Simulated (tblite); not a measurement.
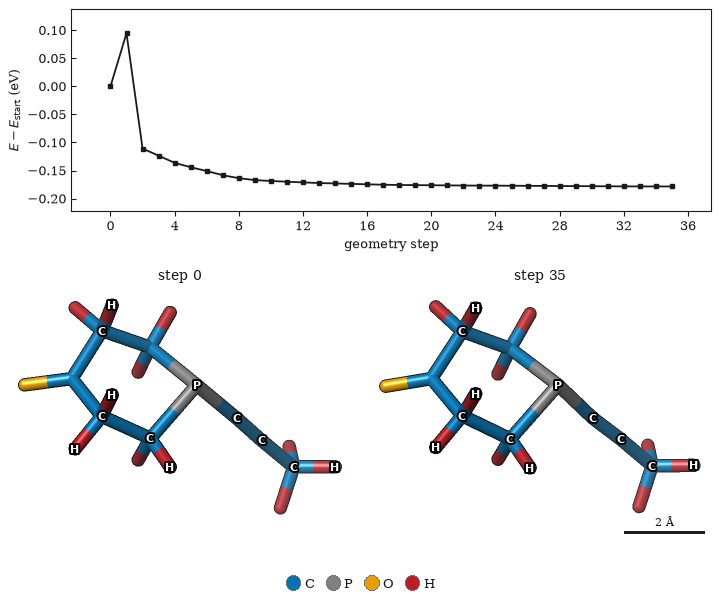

First and last geometry of a relaxation of C$_{8}$H$_{11}$OP, with the history of the run. The picture is a stick view, seen from a free direction.

The calculation used tblite 0.8.0, GFN2-xTB geometry optimisation, gas phase. 

What do the curves and the structures tell?

It converged. The energy falls by 0.178 eV in 35 geometry steps. The largest move after the best rigid fit is that of an H atom, 0.11 Å. Largest moves by element: H 0.11 Å, C 0.09 Å, O 0.07 Å, P 0.03 Å. Near-neighbour distances that change, for instance: C–P 1.836 → 1.763 Å, C–P 1.837 → 1.868 Å, C–C 1.474 → 1.445 Å, C–O 1.228 → 1.205 Å. Among the angles between lasting bonds that change: C–C–P 178.6° → 174.0°, C–C–H 112.5° → 109.3°, C–P–C 100.5° → 97.7°. Cost: 0.3 s on 1 thread of INTEL(R) XEON(R) PLATINUM 8581C CPU @ 2.30GHz (shared host).

Hardware used: one thread of Intel Xeon Platinum 8581C. The machine was shared with other jobs.
